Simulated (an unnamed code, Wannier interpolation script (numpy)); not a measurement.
# Spin Hall response of 1T OsBr2 monolayer

Wanted: a Wannier model of 1T OsBr2 monolayer with spin–orbit coupling and its spin Hall conductivity.

Program: the unnamed code. Level of theory: PBE, plane waves, spinors with spin–orbit coupling; Wannier interpolation. Results are calculated unless marked as measured.

**1. Set-up**

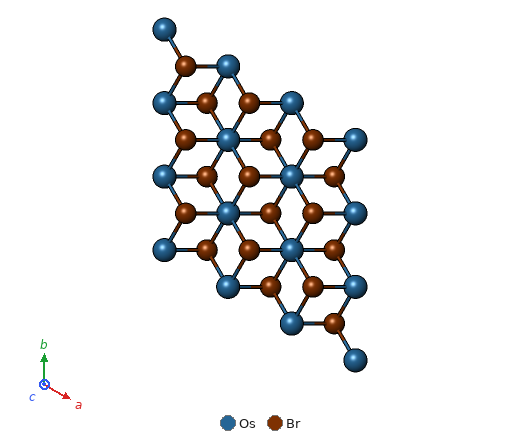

The starting structure, seen from above (osmium blue, bromine brown). 3×3×1 cells are drawn. Some periodic images of atoms are drawn too.

The cell holds 3 atoms: 1 Os and 2 Br. Cell: a = 3.622 Å, b = 3.622 Å, c = 16.050 Å, α = 90.0°, β = 90.0°, γ = 120.0°. own sheet built from covalent radii, 13 A of vacuum; start for a relaxation. Vacuum lies along c.

 

**2. Coarse relaxation**

The built sheet is only a guess, so atoms and in-plane cell are relaxed first, cheaply: no spin–orbit coupling and a coarse mesh. The height of the cell is held.

File input.yaml:

```yaml
crystal:
  lattice:
    - [3.62208, 0.0, 0.0]
    - [-1.81104, 3.136813, 0.0]
    - [0.0, 0.0, 16.05]
  atoms:
    - { symbol: Os, position: [0.0, 0.0, 0.5], spin: 2.0 }
    - { symbol: Br, position: [0.33333333, 0.66666667, 0.59490979] }
    - { symbol: Br, position: [0.66666667, 0.33333333, 0.40509021] }
magnetization:
  spin_polarized: true
kpoints:
  mp_grid: { grid: [6, 6, 1] }
scf:
  occupations: { method: fermi_dirac, width: 0.05 }
  max_iter: 100
hamiltonian:
  xc: pbe
relax:
  adjacent_minimum: "off"
  f_tol: 0.05
  max_steps: 40
  cell: { fix: [c, alpha, beta] }
```

Command:

```sh
dft run input.yaml --threads 4 --pin off --max-ram 10240MiB --backend cpu --events-out ev --progress --plain --runs-dir out
```

Numbers of over 12 decimals in the logs are rounded to 6 here.

The program printed:

```text
Engine: dft, aarch64-unknown-linux-gnu
Pseudopotentials: kind: paw
Pseudopotential: Os, paw, valence charge 16, recommended cutoff 420 eV (normal), Os.paw
Pseudopotential: Br, paw, valence charge 7, recommended cutoff 420 eV (normal), Br.paw
Functional definition: PBE
  parameter kappa = 0.804
  parameter beta = 0.066725
[...]
F+E_penalty+E_count = -16949.81400940 eV   max|allowed force component| = 1.162e-3 eV/Å   (the final SCF, on the basis selected at the relaxed cell)
  cell:  # Å, volume = 203.8782 Å³
    - [3.829857, 0.0, 0]
    - [-1.914929, 3.316754, 0]
    - [0, 0, 16.05]
  atoms:
    - { symbol: Os, position: [0, 0, 0.5] }
    - { symbol: Br, position: [0.333333, 0.666667, 0.578489] }
    - { symbol: Br, position: [0.666667, 0.333333, 0.421511] }
[key lines of the parts left out:]
SCF converged after 8 iterations
Magnetization: 0.0000 μB (15.0000 up, 15.0000 down)
Free energy (F): -16949.814009 eV
Fermi energy:    1.048894 eV
P = ⅓ Tr σ = 0.0014 GPa (0.014 kbar)
```

Wall time 7.2 s (4 threads of Arm Neoverse V1, shared host); peak memory 0.49 GiB; 24 s of CPU time.

Relaxation path:

| step | energy less that of the first step (eV) | largest force component (eV/Å) | pressure (GPa) | volume (Å³) |
| --- | --- | --- | --- | --- |
| 1 | 0.0000 | 1.2760 | -0.61 | 182.36 |
| 2 | -0.3302 | 0.0455 | 1.62 | 189.42 |
| 3 | -0.4273 | 0.1785 | 0.20 | 204.71 |
| 4 | -0.4304 | 0.0501 | -0.09 | 204.00 |
| 5 | -0.4307 | 0.0010 | 0.00 | 203.88 |
| 6* | -0.4320 | 0.0012 | 0.00 | 203.88 |

Relaxation steps marked * repeat the geometry before them on a plane-wave basis chosen anew for their cell, so energy and pressure can jump there.

Forces are held to the 12 operations that the run works with; a distortion that breaks them can't arise in this run.

| cell as run | before | after | change |
| --- | --- | --- | --- |
| a (Å) | 3.622 | 3.830 | +5.7 % |
| b (Å) | 3.622 | 3.830 | +5.7 % |

The atoms that moved most (Å, along periodic axes as changes of fractional coordinates times the final cell, across vacuum about the mean position):

| atom | dx | dy | dz | length |
| --- | --- | --- | --- | --- |
| Br2 | 0.000 | 0.000 | -0.264 | 0.264 |
| Br3 | 0.000 | 0.000 | 0.264 | 0.264 |

Final coordinates:

```
Os Br
1.0
     3.82986    0.00000    0.00000
    -1.91493    3.31675    0.00000
     0.00000    0.00000   16.05000
Os Br
1 2
Direct
  0.00000 0.00000 0.50000
  0.33333 0.66667 0.57849
  0.66667 0.33333 0.42151
```

**3. Relaxation**

A finer mesh and a tighter force limit carry the relaxation on; a new start also renews the basis for the changed cell.

input.yaml, the sections that differ from step 2:

```yaml
crystal:
  lattice:
    - [3.8298572865, 0.0, 0.0]
    - [-1.9149286433, 3.316753703, 0.0]
    - [0.0, 0.0, 16.05]
  atoms:
    - { symbol: Os, position: [0.0, 0.0, 0.5], spin: 2.0 }
    - { symbol: Br, position: [0.3333333333, 0.6666666667, 0.5784889853] }
    - { symbol: Br, position: [0.6666666667, 0.3333333333, 0.4215110147] }
kpoints:
  mp_grid: { grid: [7, 7, 1] }
relax:
  adjacent_minimum: "off"
  f_tol: 0.01
  max_steps: 60
  cell: { fix: [c, alpha, beta] }
# magnetization, scf, hamiltonian: as in step 2
```

The program printed:

```text
[...]
Crystal: 3 atoms, lattice volume = 203.878 Å³
Basis set: ecut = 420 eV, 3977 PW (Γ), exchange–correlation on 54×54×216 points (8 copies of the dense FFT grid, shifted against one another)
Bands: 20, of which v1, the nominal top of the filled ones, is band 15 counted from 1 (14 counted from 0)
Symmetry: 12 space group operations
[...]
--- Relaxed structure (1 steps of the walk, 1 accepted, 1 SCFs on fresh bases) ---
[...]
cell:  # Å, volume = 203.8782 Å³
    - [3.829857, 2.886740659908453e-11, 0.0]
    - [-1.914929, 3.316754, 0.0]
    - [0.0, 0.0, 16.05]
  atoms:
    - { symbol: Os, position: [0.0, 0.0, 0.500000] }
    - { symbol: Br, position: [0.333333, 0.666667, 0.578489] }
    - { symbol: Br, position: [0.666667, 0.333333, 0.421511] }
[key lines of the parts left out:]
SCF converged after 6 iterations
Magnetization: 0.0000 μB (15.0000 up, 15.0000 down)
Free energy (F): -16949.814085 eV
Fermi energy:    1.026426 eV
P = ⅓ Tr σ = 0.0010 GPa (0.010 kbar)
```

It took 2.8 s on 4 threads; peak memory 0.48 GiB.

Little changed from the start: no atom moved by 0.005 Å and no cell edge by 0.1 %.

The relaxations use PAW potentials, the runs below norm-conserving ones.

**4. The state with spin–orbit coupling**

Without spin–orbit coupling the anomalous Hall conductivity of a collinear magnet vanishes, so the run uses two-component states. It also sets the energy scale for the windows of the Wannier step. With the coupling on, the direction of the moments lowers the symmetry and decides which components may be finite. A path through the zone is solved too, as a test for the model.

Starting order: parallel moments, majority spin along (0.00, 0.00, 1.00).

File input.yaml:

```yaml
crystal:
  lattice:
    - [3.8298572865, 0.0, 0.0]
    - [-1.9149286433, 3.316753703, 0.0]
    - [0.0, 0.0, 16.05]
  atoms:
    - { symbol: Os, position: [0.0, 0.0, 0.5], spin: 2.0, spin_axis: [0.0, 0.0, 1.0] }
    - { symbol: Br, position: [0.3333333333, 0.6666666667, 0.5784889853] }
    - { symbol: Br, position: [0.6666666667, 0.3333333333, 0.4215110147] }
kpoints:
  mp_grid: { grid: [6, 6, 1] }
  band_path:
    path:
      - [0.0, 0.0, 0.0]
      - [0.5, 0.0, 0.0]
      - [0.3333333333, 0.3333333333, 0.0]
      - [0.0, 0.0, 0.0]
    npoints: 15
scf:
  occupations: { method: fermi_dirac, width: 0.05 }
  n_extra_bands: 8
  max_iter: 120
hamiltonian:
  xc: pbe
  pseudopotentials: { kind: nc_fr }
magnetization:
  noncollinear: true
  spin_orbit: true
basis:
  ecutwfc: 810.0
output:
  write_bands: true
  eigenvalues: true
checkpoint:
  write: ck
```

The program printed:

```text
Warning: basis.ecutwfc = 810 eV is below the records' recommended 1006.821291 eV, and the density's cutoff is lower with it unless basis.ecutrho_ratio is high enough to keep the records' density cutoff: compare with a run at a higher cutoff
[...]
Crystal: 3 atoms, lattice volume = 203.878 Å³
Basis set: ecut = 810 eV, 10629 PW (Γ)
Bands: 38, of which v1, the nominal top of the filled ones, is band 30 counted from 1 (29 counted from 0)
Symmetry: 6 space group operations + 6 with time reversal
[...]
k-points: 7 of 36 (time reversal used)
Projection manifold: j_resolved (fully-relativistic pseudo-atomic orbitals)
[...]
Starting moments: Σ|m| = 2 μB on 1 of 3 sites
[...]
SCF iter   1: F=—  HF=-3613.977709 eV  |F-HF|=—  |Δ(HF+E_count)|=         —  Δρ=5.67e-2  dr2=3.13e0  dr2_m=1.50e0  ethr=3.10e-3  |M|=5.25e-2 ∫|m|=4.11e-1 μB  |m|>n=1.4e-1 m-floor=1.4e-1 τ_xc=0.0e0 mc-row=1.4e-1  β_m=0.30  ⟨swp⟩=15.6  Hψ=1961  notcnv=0
[...]
spin=Noncollinear: Resta preconditioning applied to the charge; magnetization (m_x, m_y, m_z) channels mix plain (no charge-response kernel on spin).
SCF iter   2: F=—  HF=-3613.623705 eV  |F-HF|=—  |Δ(HF+E_count)|=   3.54e-1  Δρ=4.10e-2  dr2=4.31e-1  dr2_m=7.86e-1  ethr=3.10e-3  |M|=5.97e-2 ∫|m|=3.17e-1 μB  |m|>n=1.3e-1 m-floor=1.3e-1 τ_xc=4.2e-3 mc-row=1.3e-1 uncertified=4  β_m=0.30  ⟨swp⟩=3.6  Hψ=528  notcnv=0  defer=8
[...]
SCF iter   7: F=—  HF=-3613.778316 eV  |F-HF|=—  |Δ(HF+E_count)|=   9.43e-3  Δρ=8.48e-3  dr2=3.87e-5  dr2_m=3.37e-2  ethr=4.05e-7  |M|=2.23e-2 ∫|m|=9.74e-2 μB  |m|>n=6.6e-2 m-floor=1.3e-1 τ_xc=2.2e-3 mc-row=1.3e-1 uncertified=27686  β_m=0.30  ⟨swp⟩=3.3  Hψ=571  notcnv=0  defer=6
[...]
spin-set hold released at iteration 7 (site moments contracting): the magnetisation degrees of freedom join the quasi-Newton model from the next iteration; the mixer history was flushed
SCF iter   8: F=—  HF=-3613.783636 eV  |F-HF|=—  |Δ(HF+E_count)|=   5.32e-3  Δρ=6.25e-3  dr2=1.58e-5  dr2_m=1.84e-2  ethr=1.29e-7  |M|=1.82e-2 ∫|m|=7.74e-2 μB  |m|>n=1.1e-1 m-floor=1.1e-1 τ_xc=1.6e-3 mc-row=1.1e-1 uncertified=28474  β_m=0.65  ⟨swp⟩=3.3  Hψ=598  notcnv=0  defer=6
[...]
SCF iter  15: F=-3613.790771 eV  HF=-3613.790771 eV  |F-HF|=3.64e-12  |Δ(HF+E_count)|=  2.52e-10  Δρ=1.03e-7  dr2=9.54e-12  dr2_m=8.76e-12  ethr=1.00e-12  |M|=6.59e-8 ∫|m|=3.61e-6 μB  |m|>n=0.0e0 m-floor=0.0e0 τ_xc=1.1e-10 mc-row=0.0e0  ⟨swp⟩=3.7  Hψ=757  notcnv=0
[...]
SCF 1 converged in 15 iterations: F = -3613.790771 eV  dr2 = 9.54e-12
NSCF: frozen V_eff on 46 k-points
SCF converged after 15 iterations
Magnetization: |M| = 0.0000 μB,  M = (+0.0000, -0.0000, +0.0000) μB
Absolute magnetization: 0.0000 μB (∫|m|)
  site 0: m = (+0.0000, -0.0000, +0.0000) μB, |m| = 0.0000 μB  (R = 1.05 Å)
  site 1: m = (-0.0000, +0.0000, +0.0000) μB, |m| = 0.0000 μB  (R = 1.05 Å)
  site 2: m = (+0.0000, -0.0000, +0.0000) μB, |m| = 0.0000 μB  (R = 1.05 Å)
Free energy (F): -3613.790771 eV
[...]
Internal energy: -3613.790770 eV  (E = F + TS)
E sigma→0 (E₀):  -3613.790770 eV
Entropy (-TS):   -0.000001 eV (-0.000 meV/atom)
Fermi energy:    1.130258 eV
[...]
--- Band table (eV; the first three rows and the last of 7) ---
  k-point 0: bands = [... 26 lower, -0.9467, -0.9467, 0.1025, 0.1025, 2.6060, 2.6060, 2.7392, 2.7392, ... 4 higher]
  k-point 1: bands = [... 26 lower, -0.5247, -0.5247, 0.4524, 0.4524, 1.7987, 1.7987, 2.4242, 2.4242, ... 4 higher]
  k-point 2: bands = [... 26 lower, -0.2563, -0.2563, 0.3584, 0.3584, 1.9363, 1.9363, 2.4139, 2.4139, ... 4 higher]
  k-point 6: bands = [... 26 lower, -0.1289, -0.1289, 0.3930, 0.3930, 2.0608, 2.0608, 2.1453, 2.1453, ... 4 higher]
```

Run time: 54 s. Hardware: 4 threads; peak memory 1.7 GiB; 3.6 min of CPU time.

Numbers from this step:

```
Fermi energy                      : 1.130 eV
gap, the smaller of mesh and path : 1.146 eV
magnetization                     : 0 μB
```

The spin moment about the atom, smooth weight 0.5 Å wide vanishes on all atoms.

The moments are lost.

The cutoff lies under the one recommended for these potentials, to save time; total energies need not be converged at it.

**5. Topological invariants**

The run restarts from the converged density, follows the filled states over planes of the zone, and reads parities where the symmetry of the state allows it.

input.yaml, the sections that differ from step 4:

```yaml
kpoints:
  mp_grid: { grid: [6, 6, 1] }
checkpoint:
  read: ck
output:
  topological_invariants: true
# crystal, scf, hamiltonian, magnetization, basis: as in step 4
```

The program printed:

```text
[...]
Crystal: 3 atoms, lattice volume = 203.878 Å³
Basis set: ecut = 810 eV, 10629 PW (Γ)
Bands: 38, of which v1, the nominal top of the filled ones, is band 30 counted from 1 (29 counted from 0)
Symmetry: 6 space group operations + 6 with time reversal
[...]
k-points: 7 of 36 (time reversal used)
[...]
the run has no time-reversal symmetry; each plane has a Chern number C
  bands 30 and 31 are separated throughout the plane, as estimated from the states at the SCF's k-points
  smallest direct gap kept (no minimum is searched for): 1.1510 eV, known to 1.4e-3 eV, at k = (0.2205, 0.7795, 0.0000) in reciprocal vectors
  plane       C
  k3 = 0      0
[key lines of the parts left out:]
Converged-ψ floor refinement (derivative, response, wavefunction or occupation consumer): ⟨swp⟩=9.1  Hψ=1175  notcnv=0
SCF converged after 3 iterations
Magnetization: |M| = 0.0000 μB,  M = (-0.0000, -0.0000, +0.0000) μB
Free energy (F): -3613.790771 eV
Fermi energy:    1.130288 eV
```

It took 30 s on 4 threads; peak memory 1.6 GiB; 1.9 min of CPU time.

Planes of the zone:

| normal | place | result |
| --- | --- | --- |
| b3 | centre | Chern number 0 |

All planes carry Chern number 0, so the filled bands give no quantised Hall current.

**6. The Wannier set**

Hall sums need up to millions of k-points, far too many to solve directly. Wannier functions carry the Hamiltonian from a coarse mesh to any point. States in the frozen window are kept exactly on the mesh, and the wide outer window gives the s and p orbitals states to project on.

Trial orbitals: Os 6s, Os 5d, Br 4s and Br 4p (28 spinor functions). The windows are counted from 1.09 eV, midway between the highest filled and the lowest empty state of the run before: outer to 10.0 eV above it, frozen to 1.8 eV.

input.yaml: that of step 5 with these lines changed.

```diff
@@ -25,3 +25,12 @@
   read: ck
+  post_process_only: true
 output:
-  topological_invariants: true
+  wannier:
+    kmesh: [4, 4, 1]
+    projections:
+      - { species: Os, l: s, shell: 6 }
+      - { species: Os, l: d, shell: 5 }
+      - { species: Br, l: s, shell: 4 }
+      - { species: Br, l: p, shell: 4 }
+    seedname: w
+    disentanglement: { window: [-17.16, 11.09], frozen_window: [-17.16, 2.86] }
```

The program printed:

```text
[...]
Crystal: 3 atoms, lattice volume = 203.878 Å³
Basis set: ecut = 810 eV, 10629 PW (Γ)
Bands: 38, of which v1, the nominal top of the filled ones, is band 30 counted from 1 (29 counted from 0)
Symmetry: 6 space group operations + 6 with time reversal
[...]
k-points: 7 of 36 (time reversal used)
Projection manifold: j_resolved (fully-relativistic pseudo-atomic orbitals)
[...]
SCF 1: post-processed at a frozen density
[...]
WARN: eigensolver did not converge (k=0): 4 band(s) unlocked after 20 sweeps at ethr=1.26e-12 eV (storage-precision floor; scheduled 1.00e-12 eV) (lowest unlocked band 34, counted from 0; max residual 9.56e-3 eV among the unlocked bands, 9.56e-3 eV over every band; other slots of this pass that fall short are told together in one closing line; warning suppressed until the next SCF loop or pass starts)
WARN: eigensolver did not converge in 6 slots of this pass, the one above among them; of largest residual over every band (k=0): 4 band(s) unlocked (lowest unlocked band 34, counted from 0; max residual 9.56e-3 eV among the unlocked bands, 9.56e-3 eV over every band); of lowest unlocked band (k=0): band 34
the Wannier pass solved 6 of the 16 points of its mesh, and has the states at the others by symmetry: states obtained by the crystal's operations at points that were solved too leave a residual of 3.19e-13 eV (read by the count's bands and the next), within 1.67e-5 eV
[...]
post-processed at a frozen density (a non-self-consistent diagonalisation pass)
Frozen density: held to its close (this run's Kohn–Sham map moves it by 1.019 times the closing residual that it is held to, a close tighter than 2.5e-8 e/Å³ being held as that figure; up to 4 times is held)
Magnetization: |M| = 0.0000 μB,  M = (+0.0000, -0.0000, +0.0000) μB
Absolute magnetization: 0.0000 μB (∫|m|)
  site 0: m = (-0.0000, -0.0000, +0.0000) μB, |m| = 0.0000 μB  (R = 1.05 Å)
  site 1: m = (+0.0000, -0.0000, +0.0000) μB, |m| = 0.0000 μB  (R = 1.05 Å)
  site 2: m = (-0.0000, +0.0000, +0.0000) μB, |m| = 0.0000 μB  (R = 1.05 Å)
Free energy (F): -3613.790771 eV
[...]
Internal energy: -3613.790770 eV  (E = F + TS)
E sigma→0 (E₀):  -3613.790770 eV
Entropy (-TS):   -0.000001 eV (-0.000 meV/atom)
Fermi energy:    1.130258 eV
[...]
--- Band table (eV; the first three rows and the last of 7) ---
  k-point 0: bands = [... 26 lower, -0.9467, -0.9467, 0.1025, 0.1025, 2.6060, 2.6060, 2.7392, 2.7392, ... 4 higher]
  k-point 1: bands = [... 26 lower, -0.5247, -0.5247, 0.4524, 0.4524, 1.7987, 1.7987, 2.4242, 2.4242, ... 4 higher]
  k-point 2: bands = [... 26 lower, -0.2563, -0.2563, 0.3584, 0.3584, 1.9363, 1.9363, 2.4139, 2.4139, ... 4 higher]
  k-point 6: bands = [... 26 lower, -0.1289, -0.1289, 0.3930, 0.3930, 2.0608, 2.0608, 2.1453, 2.1453, ... 4 higher]
```

The job ended after 75 s (4 threads; peak memory 1.9 GiB).

The run warns that some states missed the solver's threshold; the test on the path below shows whether that reached the model.

The run wrote the overlaps, projections and energies for the next step.

(Part 1 of 2 ends here.)

[Logs and program files are shortened in this print: banners, set-up blocks, solver, clock and traceback lines can be left out without a mark of their own.]

[Logs are printed without paths, hosts, clocks, repeated set-up lines and the standing remarks that a program may print on its own settings, such as how far it seeks lower states.]

[Hosts, paths, dates, database ids (printed as entryN), source tags and the programs' standing remarks are cut or masked in the printed files.]

[Where a cell is said to come from a database of computed structures, the database is the Materials Project.]

[Lattice constants of own cells that a recipe calls measured were typed without a cited source.]
